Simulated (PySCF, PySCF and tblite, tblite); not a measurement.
**C₆H₁₀ClF: a path driven as ring inversion, and NMR exchange**

Aim: the barrier and rate of ring inversion in C₆H₁₀ClF (`F[C@H]1CC[C@@H](Cl)CC1`), and what it does to NMR lines.

Computed with tblite 0.8.0 (tight binding) and PySCF 2.14.0 (DFT, with response routines of our own); each step states its level. Atoms count from 0 throughout.

### 1 The molecule as given

18 atoms, charge 0, multiplicity 1; geometry from: force field or distance geometry start.

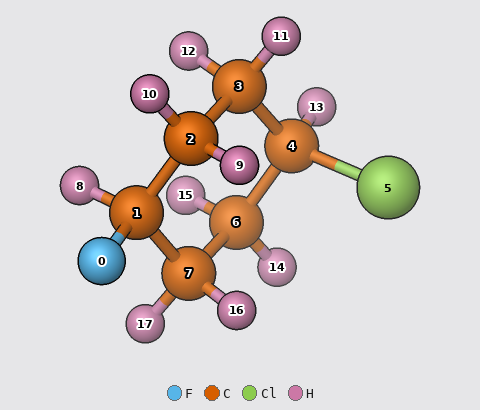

The starting geometry (fluorine blue, carbon orange, chlorine green, hydrogen pink), atoms numbered.

### 2 GFN2-xTB relaxation, start minimum

The job: settings as JSON, then the geometry in Å.

```
{"job": {"xc": "GFN2-xTB", "basis": "xTB", "kind": "relax"}, "charge": 0, "multiplicity": 1}
F      2.549800    -0.951600    -0.006700
C      1.317400    -0.496500     0.387800
C      1.144900     0.922200    -0.097400
C     -0.268400     1.455300     0.195800
C     -1.375700     0.516300    -0.295900
Cl    -1.473100     0.584500    -2.093600
C     -1.152500    -0.921800     0.157900
C      0.258800    -1.435700    -0.139000
H      1.320500    -0.521400     1.494400
H      1.332900     0.966800    -1.173400
H      1.882100     1.573700     0.364800
H     -0.390700     2.450800    -0.213500
H     -0.376300     1.553600     1.302300
H     -2.340100     0.872600     0.057900
H     -1.900600    -1.584500    -0.286000
H     -1.315300    -0.969200     1.259100
H      0.391000    -1.566800    -1.220200
H      0.386600    -2.442000     0.294300
```

Started as:

```sh
OMP_NUM_THREADS=1 python ens_run.py task.json out
```

This one command runs the whole study; its stages follow in the order run.

The program printed:

```text
step      E/eV     max force
  0    -741.70104    0.994
  1    -741.74042    0.238
  2    -741.74579    0.187
  3    -741.75069    0.141
  4    -741.75420    0.158
  5    -741.75743    0.113
  6    -741.75935    0.126
  7    -741.76117    0.119
  8    -741.76321    0.107
  9    -741.76535    0.103
 10    -741.76711    0.102
 11    -741.76874    0.107
 12    -741.77068    0.138
 13    -741.77277    0.114
 14    -741.77419    0.073
 15    -741.77475    0.053
 16    -741.77496    0.042
 17    -741.77514    0.036
 18    -741.77532    0.031
 19    -741.77549    0.028
 20    -741.77567    0.032
 21    -741.77588    0.038
 22    -741.77609    0.031
 23    -741.77624    0.020
 24    -741.77632    0.021
 25    -741.77639    0.023
 26    -741.77645    0.020
 27    -741.77649    0.012
 28    -741.77651    0.007
 29    -741.77652    0.006
 30    -741.77652    0.007
 31    -741.77653    0.007
 32    -741.77653    0.004
 33    -741.77654    0.004
 34    -741.77654    0.003
 35    -741.77654    0.005
 36    -741.77655    0.007
 37    -741.77655    0.007
 38    -741.77656    0.008
 39    -741.77657    0.007
 40    -741.77657    0.005
 41    -741.77658    0.005
 42    -741.77658    0.004
 43    -741.77658    0.004
 44    -741.77659    0.004
 45    -741.77659    0.004
 46    -741.77659    0.003
```

Relaxing gained 0.076 eV and moved the atoms by 0.06 Å on average (rms).

### 3 Relaxed scan, ring torsion 5 driven

The job: settings as JSON, then the geometry in Å.

```
{"job": {"xc": "GFN2-xTB", "basis": "xTB", "coordinate": [["t", [6, 7, 1, 2], 1.0]], "kind": "drive"}, "charge": 0, "multiplicity": 1}
F      2.563534    -0.958389     0.075280
C      1.304910    -0.494236     0.413766
C      1.126325     0.919978    -0.124418
C     -0.263676     1.440272     0.229612
C     -1.356301     0.511405    -0.285355
Cl    -1.384857     0.554411    -2.080661
C     -1.145241    -0.921525     0.187994
C      0.249811    -1.428246    -0.165716
H      1.273158    -0.501827     1.512470
H      1.250787     0.899493    -1.208435
H      1.892699     1.574198     0.293641
H     -0.400448     2.438990    -0.187257
H     -0.365320     1.509797     1.315890
H     -2.340510     0.873354     0.024040
H     -1.898060    -1.572887    -0.257992
H     -1.280425    -0.940808     1.272691
H      0.369546    -1.460420    -1.249956
H      0.395308    -2.437245     0.222747
```

The program printed:

```text
point  coordinate     E/eV
  0    -46.700     -741.73135
  1    -34.000     -741.62669
  2    -20.800     -741.50137
  3     -7.400     -741.39269
  4      6.200     -741.33226
  5     19.900     -741.33165
  6     33.200     -741.37369
  7     45.300     -741.56778
  8     58.300     -741.51219
```

Hardware: 1 thread of Intel Xeon 6975P-C, shared host.

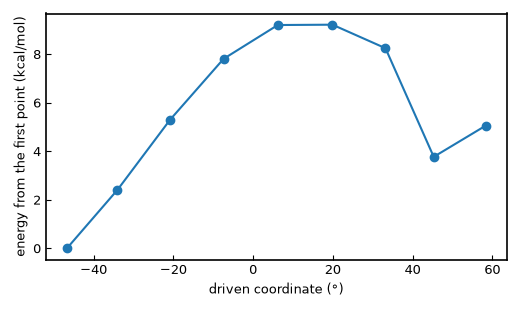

Energy along the scan.

### 4 Relaxed scan, ring torsion 1 driven

The job: settings as JSON, then the geometry in Å.

```
{"job": {"xc": "GFN2-xTB", "basis": "xTB", "coordinate": [["t", [1, 2, 3, 4], 1.0]], "kind": "drive"}, "charge": 0, "multiplicity": 1}
F      2.124815    -1.253660    -0.715921
C      1.383895    -0.582828     0.244052
C      1.112337     0.838764    -0.254269
C     -0.176940     1.374864     0.357307
C     -1.386480     0.570025    -0.121988
Cl    -2.073032     1.325970    -1.601980
C     -1.019089    -0.880641    -0.435351
C      0.088182    -1.356680     0.501273
H      2.014945    -0.582354     1.141874
H      1.016612     0.812695    -1.340950
H      1.951476     1.490262    -0.009690
H     -0.306201     2.425089     0.095472
H     -0.115265     1.310454     1.446180
H     -2.188095     0.621092     0.618590
H     -0.663460    -0.957559    -1.463816
H     -1.899255    -1.517160    -0.340866
H      0.283297    -2.417278     0.338321
H     -0.217180    -1.224054     1.539801
```

The program printed:

```text
point  coordinate     E/eV
  0    -52.300     -741.55583
  1    -38.900     -741.47951
  2    -25.300     -741.40183
  3    -11.200     -741.36737
  4      2.900     -741.40461
  5     16.800     -741.50294
  6     30.300     -741.62280
  7     43.400     -741.72386
  8     56.100     -741.76855
```

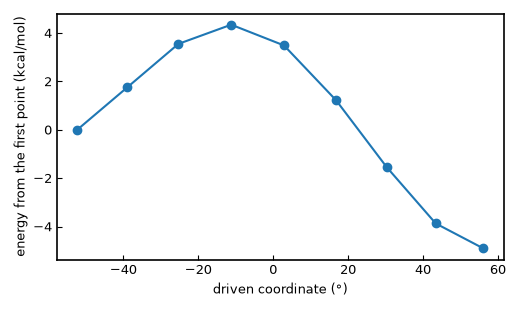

Energy along the scan.

### 5 Nudged elastic band, leg 1

The job: settings as JSON, then the geometry in Å.

```
{"job": {"xc": "GFN2-xTB", "basis": "xTB", "kind": "neb"}, "charge": 0, "multiplicity": 1}
F      2.563534    -0.958389     0.075280
C      1.304910    -0.494236     0.413766
C      1.126325     0.919978    -0.124418
C     -0.263676     1.440272     0.229612
C     -1.356301     0.511405    -0.285355
Cl    -1.384857     0.554411    -2.080661
C     -1.145241    -0.921525     0.187994
C      0.249811    -1.428246    -0.165716
H      1.273158    -0.501827     1.512470
H      1.250787     0.899493    -1.208435
H      1.892699     1.574198     0.293641
H     -0.400448     2.438990    -0.187257
H     -0.365320     1.509797     1.315890
H     -2.340510     0.873354     0.024040
H     -1.898060    -1.572887    -0.257992
H     -1.280425    -0.940808     1.272691
H      0.369546    -1.460420    -1.249956
H      0.395308    -2.437245     0.222747
```

The program printed:

```text
image   E - E0 / eV
  0       0.0000
  1       0.1737
  2       0.4321
  3       0.3996
  4       0.2875
  5       0.2179
  6       0.1818
```

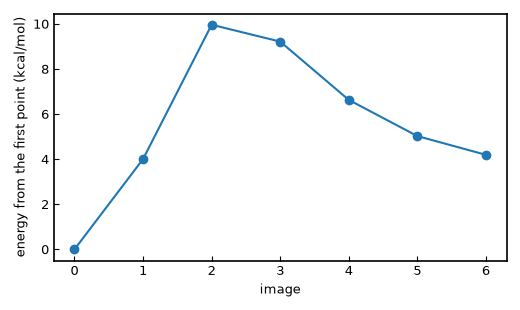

Energy along the band.

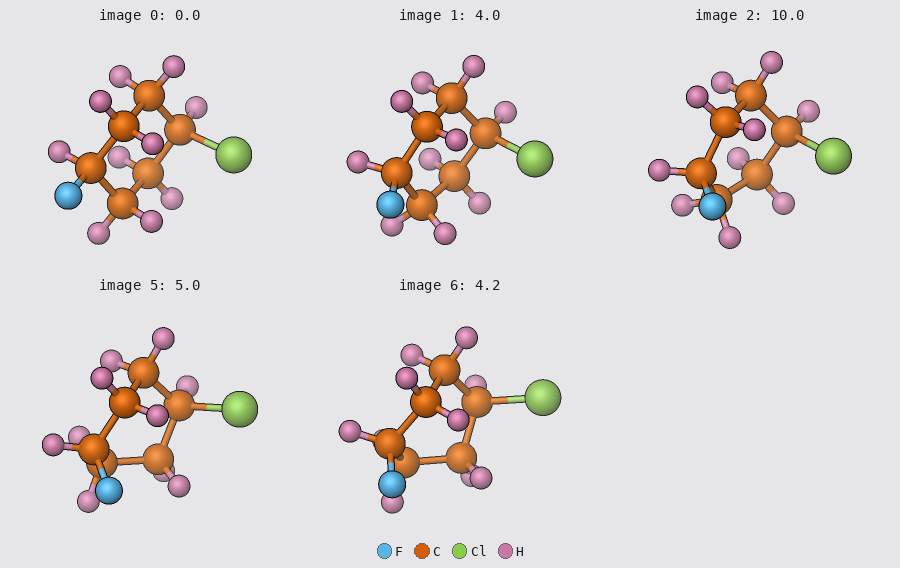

Images along the band, with energies in kcal/mol.

### 6 Saddle search, leg 1

The job: settings as JSON, then the geometry in Å.

```
{"job": {"xc": "GFN2-xTB", "basis": "xTB", "kind": "saddle"}, "charge": 0, "multiplicity": 1}
F      2.178953    -0.856808    -0.956170
C      1.399253    -0.491802     0.135486
C      1.108927     1.007605    -0.005408
C     -0.319634     1.406952     0.339726
C     -1.318442     0.535699    -0.402186
Cl    -1.036860     0.634853    -2.172934
C     -1.221001    -0.903523     0.075998
C      0.206839    -1.465821     0.190640
H      2.052019    -0.674865     0.998036
H      1.306666     1.270457    -1.046143
H      1.802689     1.574140     0.617197
H     -0.466822     2.456778     0.082719
H     -0.499974     1.287659     1.411034
H     -2.338530     0.901386    -0.254905
H     -1.804993    -1.542059    -0.588028
H     -1.694207    -0.938453     1.060373
H      0.378497    -2.182115    -0.613386
H      0.266619    -2.020082     1.127953
```

The program printed:

```text
step      E/eV     max force
  0    -741.34449   0.0608
  1    -741.33037   0.0859
  2    -741.32410   0.1804
  3    -741.32796   0.0310
  4    -741.32585   0.0513
  5    -741.32597   0.0290
  6    -741.32635   0.0260
  7    -741.32678   0.0725
  8    -741.32671   0.0066
  9    -741.32724   0.0215
 10    -741.32692   0.0041
 11    -741.32727   0.0052
 12    -741.32768   0.0088
 13    -741.32817   0.0097
 14    -741.32874   0.0097
 15    -741.32939   0.0106
 16    -741.33014   0.0070
 17    -741.33132   0.0166
 18    -741.33268   0.0212
 19    -741.33420   0.0221
 20    -741.33588   0.0230
 21    -741.33771   0.0143
 22    -741.34036   0.0367
 23    -741.33878   0.0102
 24    -741.34031   0.0154
 25    -741.34188   0.0177
 26    -741.34349   0.0130
 27    -741.34571   0.0264
 28    -741.34790   0.0313
 29    -741.35000   0.0318
 30    -741.35193   0.0302
 31    -741.35425   0.0294
 32    -741.35606   0.0899
 33    -741.35532   0.0116
 34    -741.35638   0.0292
 35    -741.35581   0.0062
 36    -741.35638   0.0070
 37    -741.35681   0.0107
 38    -741.35708   0.0108
 39    -741.35720   0.0127
 40    -741.35721   0.0010
lowest wavenumbers (cm-1): -188.1 36.8 200.9 283.8 323.8 359.3
```

Point group C1; 1 imaginary mode, 188i cm⁻¹, carried by C7, C6, H16, H17. Steps downhill from it reached both ends.

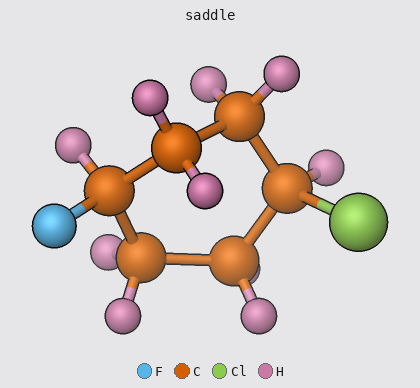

The saddle point.

### 7 Nudged elastic band, leg 2

The job: settings as JSON, then the geometry in Å.

```
{"job": {"xc": "GFN2-xTB", "basis": "xTB", "kind": "neb"}, "charge": 0, "multiplicity": 1}
F      2.128281    -1.251561    -0.712417
C      1.385039    -0.581480     0.246376
C      1.112852     0.839916    -0.252116
C     -0.178292     1.374598     0.356725
C     -1.385995     0.568631    -0.125154
Cl    -2.069651     1.324083    -1.606867
C     -1.016497    -0.881801    -0.437341
C      0.089622    -1.356529     0.501407
H      2.014651    -0.580634     1.145212
H      1.019422     0.813935    -1.338988
H      1.950729     1.492267    -0.005501
H     -0.307839     2.424731     0.094731
H     -0.118952     1.310364     1.445689
H     -2.189544     0.619133     0.613413
H     -0.658774    -0.958644    -1.465110
H     -1.896279    -1.519098    -0.344160
H      0.286210    -2.416995     0.339176
H     -0.217670    -1.223787     1.539357
```

The program printed:

```text
image   E - E0 / eV
  0       0.0000
  1       0.0827
  2       0.1919
  3       0.2147
  4       0.0732
  5      -0.1042
  6      -0.1748
```

Hardware: 1 thread of Intel Xeon 6975P-C, shared host.

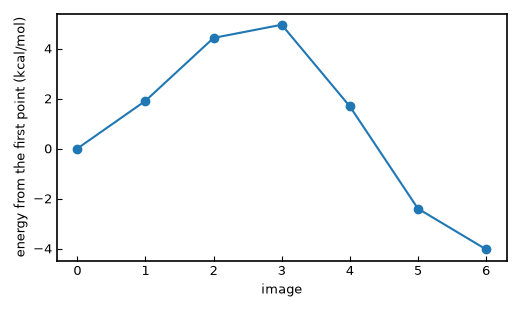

Energy along the band.

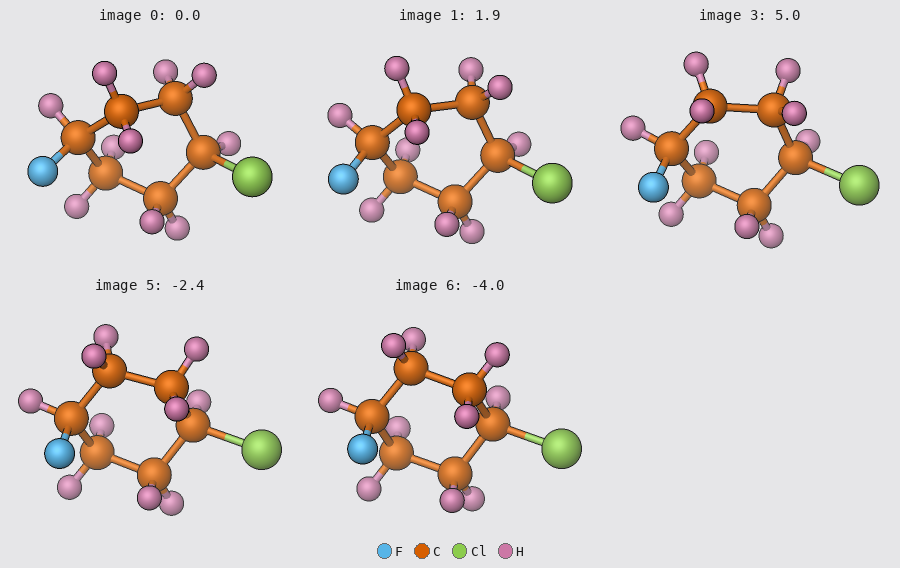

Images along the band, with energies in kcal/mol.

### 8 Saddle search, leg 2

The job: settings as JSON, then the geometry in Å.

```
{"job": {"xc": "GFN2-xTB", "basis": "xTB", "kind": "saddle"}, "charge": 0, "multiplicity": 1}
F      1.800971    -1.107489    -1.101349
C      1.369281    -0.665514     0.142762
C      1.225607     0.860609     0.093450
C     -0.194547     1.473664     0.026891
C     -1.386863     0.509695    -0.028976
Cl    -2.614420     1.150687    -1.176919
C     -1.020979    -0.903088    -0.442662
C      0.083919    -1.402489     0.481338
H      2.175211    -0.951231     0.830600
H      1.782407     1.179397    -0.789009
H      1.737830     1.278894     0.959571
H     -0.236705     2.120544    -0.848922
H     -0.333011     2.117850     0.896472
H     -1.897806     0.483701     0.937339
H     -0.660668    -0.913624    -1.472494
H     -1.900997    -1.544068    -0.381511
H      0.238613    -2.473629     0.347436
H     -0.167843    -1.213909     1.525983
```

The program printed:

```text
step      E/eV     max force
  0    -741.38001   0.0466
  1    -741.37475   0.0858
  2    -741.37777   0.0372
  3    -741.37519   0.0465
  4    -741.37423   0.0655
  5    -741.37559   0.0634
  6    -741.37810   0.0369
  7    -741.37990   0.1002
  8    -741.37914   0.0112
  9    -741.38033   0.0338
 10    -741.37966   0.0061
 11    -741.38033   0.0082
 12    -741.38095   0.0139
 13    -741.38154   0.0130
 14    -741.38230   0.0205
 15    -741.38302   0.0226
 16    -741.38374   0.0121
 17    -741.38462   0.0362
 18    -741.38413   0.0051
 19    -741.38465   0.0124
 20    -741.38515   0.0136
 21    -741.38565   0.0075
 22    -741.38628   0.0214
 23    -741.38686   0.0227
 24    -741.38737   0.0201
 25    -741.38782   0.0327
 26    -741.38814   0.0108
 27    -741.38818   0.0055
 28    -741.38819   0.0014
lowest wavenumbers (cm-1): -163.5 32.5 185.9 239.3 289.4 397.6
```

Point group C1; 1 imaginary mode, 164i cm⁻¹, carried by C2, H9, H10, C3. It was not shown to link both ends.

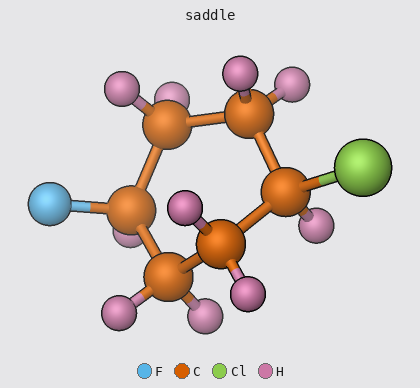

The saddle point.

### 9 Saddle search, leg 2

The job: settings as JSON, then the geometry in Å.

```
{"job": {"xc": "GFN2-xTB", "basis": "xTB", "kind": "saddle"}, "charge": 0, "multiplicity": 1}
F      1.813527    -1.149268    -1.074299
C      1.369447    -0.662738     0.149762
C      1.224593     0.861267     0.040059
C     -0.196451     1.471264     0.078135
C     -1.390022     0.511578    -0.040619
Cl    -2.568418     1.164774    -1.230978
C     -1.018292    -0.904316    -0.441206
C      0.082250    -1.396188     0.492070
H      2.170174    -0.922113     0.853523
H      1.706022     1.140286    -0.898875
H      1.806796     1.319461     0.840039
H     -0.262395     2.204063    -0.726400
H     -0.310533     2.026288     1.010800
H     -1.939047     0.481997     0.904451
H     -0.653335    -0.925056    -1.469190
H     -1.898608    -1.544921    -0.376874
H      0.245806    -2.465982     0.354951
H     -0.181515    -1.210397     1.534650
```

The program printed:

```text
step      E/eV     max force
  0    -741.36737   0.0276
  1    -741.37265   0.0464
  2    -741.37587   0.1075
  3    -741.37444   0.0134
  4    -741.37636   0.0331
  5    -741.37527   0.0091
  6    -741.37634   0.0105
  7    -741.37730   0.0143
  8    -741.37817   0.0143
  9    -741.37925   0.0213
 10    -741.38021   0.0242
 11    -741.38110   0.0128
 12    -741.38214   0.0393
 13    -741.38156   0.0062
 14    -741.38216   0.0130
 15    -741.38274   0.0145
 16    -741.38331   0.0083
 17    -741.38404   0.0237
 18    -741.38362   0.0042
 19    -741.38404   0.0085
 20    -741.38445   0.0088
 21    -741.38486   0.0051
 22    -741.38540   0.0140
 23    -741.38592   0.0156
 24    -741.38642   0.0145
 25    -741.38702   0.0233
 26    -741.38757   0.0128
 27    -741.38791   0.0417
 28    -741.38781   0.0046
 29    -741.38804   0.0127
 30    -741.38816   0.0140
 31    -741.38819   0.0014
lowest wavenumbers (cm-1): -163.6 32.3 186.0 239.3 289.4 397.6
```

Point group C1; 1 imaginary mode, 164i cm⁻¹, carried by C2, H9, H10, C3. It was not shown to link both ends.

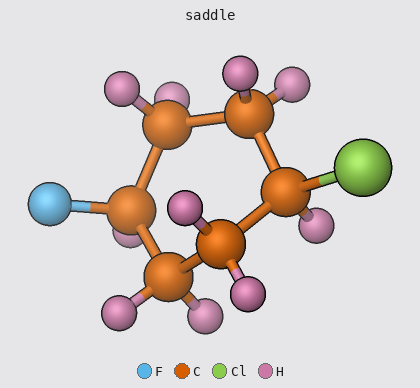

The saddle point.

### 10 Shieldings, start: B3LYP/pcSseg-1

The job: settings as JSON, then the geometry in Å.

```
{"job": {"kind": "nmr", "xc": "B3LYP", "basis": "pcSseg-1", "pop": false}, "charge": 0, "multiplicity": 1}
F      2.563534    -0.958389     0.075280
C      1.304910    -0.494236     0.413766
C      1.126325     0.919978    -0.124418
C     -0.263676     1.440272     0.229612
C     -1.356301     0.511405    -0.285355
Cl    -1.384857     0.554411    -2.080661
C     -1.145241    -0.921525     0.187994
C      0.249811    -1.428246    -0.165716
H      1.273158    -0.501827     1.512470
H      1.250787     0.899493    -1.208435
H      1.892699     1.574198     0.293641
H     -0.400448     2.438990    -0.187257
H     -0.365320     1.509797     1.315890
H     -2.340510     0.873354     0.024040
H     -1.898060    -1.572887    -0.257992
H     -1.280425    -0.940808     1.272691
H      0.369546    -1.460420    -1.249956
H      0.395308    -2.437245     0.222747
```

The program printed:

```text
coarse grid: 15432 points
cycle   1  E = -794.5480042666  dE =  8.746e-01  |g| = 5.935e-01  |ddm| = 3.713e+00
cycle   2  E = -794.5109180626  dE =  3.709e-02  |g| = 7.956e-01  |ddm| = 1.223e+00
cycle   3  E = -794.6181696829  dE = -1.073e-01  |g| = 8.188e-02  |ddm| = 6.928e-01
cycle   4  E = -794.6191438357  dE = -9.742e-04  |g| = 3.978e-02  |ddm| = 8.704e-02
cycle   5  E = -794.6194607760  dE = -3.169e-04  |g| = 7.592e-03  |ddm| = 3.929e-02
cycle   6  E = -794.6194730165  dE = -1.224e-05  |g| = 2.119e-03  |ddm| = 1.099e-02
cycle   7  E = -794.6194738246  dE = -8.081e-07  |g| = 6.186e-04  |ddm| = 2.814e-03
final grid: 144320 points
cycle   8  E = -794.6832794414  dE = -4.975e-05  |g| = 7.816e-03  |ddm| = 2.823e-02
cycle   9  E = -794.6832631877  dE =  1.625e-05  |g| = 1.205e-02  |ddm| = 1.500e-02
cycle  10  E = -794.6832925983  dE = -2.941e-05  |g| = 9.345e-04  |ddm| = 9.813e-03
cycle  11  E = -794.6832927514  dE = -1.530e-07  |g| = 2.723e-04  |ddm| = 1.131e-03
cycle  12  E = -794.6832927655  dE = -1.416e-08  |g| = 5.322e-05  |ddm| = 2.530e-04
cycle  13  E = -794.6832927661  dE = -6.153e-10  |g| = 1.482e-05  |ddm| = 6.193e-05
converged SCF energy = -794.6832927661

GIAO shielding tensors (ppm)
atom      isotropic    diamagn.    paramagn.     s11        s22        s33       span
  0 F      366.217     471.085    -104.868    347.606    362.483    388.563     40.957
  1 C       84.688     242.880    -158.192     49.678     65.092    139.293     89.615
  2 C      149.864     246.926     -97.062    138.249    143.763    167.578     29.329
  3 C      144.461     247.422    -102.961    130.757    139.208    163.419     32.662
  4 C      117.313     246.732    -129.419     85.697    109.752    156.491     70.795
  5 Cl     788.108    1147.630    -359.522    538.139    772.320   1053.865    515.726
  6 C      144.466     247.415    -102.949    130.797    139.199    163.404     32.607
  7 C      149.877     246.940     -97.063    138.261    143.772    167.597     29.335
  8 H       27.359      30.217      -2.858     23.993     28.316     29.767      5.774
  9 H       29.479      29.969      -0.491     25.830     30.190     32.415      6.585
 10 H       29.917      29.071       0.846     25.343     28.077     36.332     10.989
 11 H       29.758      29.442       0.316     25.037     28.070     36.168     11.132
 12 H       30.217      30.877      -0.660     26.292     28.056     36.304     10.012
 13 H       27.593      29.922      -2.330     22.772     26.495     33.511     10.740
 14 H       29.758      29.440       0.318     25.036     28.070     36.169     11.133
 15 H       30.217      30.875      -0.658     26.293     28.055     36.303     10.011
 16 H       29.480      29.973      -0.494     25.832     30.192     32.415      6.583
 17 H       29.917      29.073       0.844     25.341     28.077     36.332     10.992
```

Wall time 21 s (1 thread of Intel Xeon 6975P-C, shared host); peak memory 0.88 GiB.

This run: HOMO -8.17 eV, LUMO 0.58 eV; dipole 2.78 D.

(Continued in part 2 of 2.)
